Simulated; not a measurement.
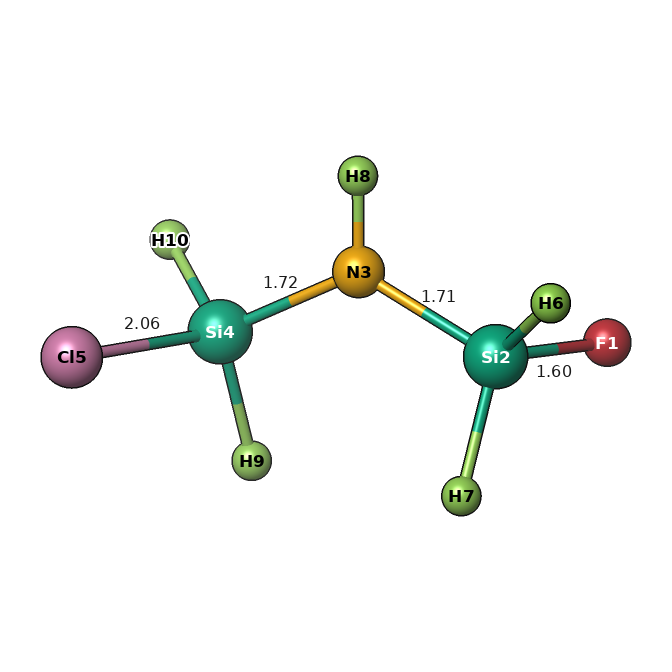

Bond lengths are marked in Å; every bond is drawn as one stick. Computed geometry: PBE0-D4/def2-TZVP optimisation. No frequency run is at hand to confirm it as a minimum.

**Which of the marked bonds are single, double, triple or aromatic?**

F1–Si2 single; Si2–N3 single; N3–Si4 single; Si4–Cl5 single.

**Give the structure as SMILES.**

F[SiH2]N[SiH2]Cl

Run time: the PBE0-D4/def2-TZVP relaxation behind this took 35 s of wall time on one NVIDIA H100 GPU, with 2 threads of AMD EPYC 7R13. Shared host and GPU; development build.
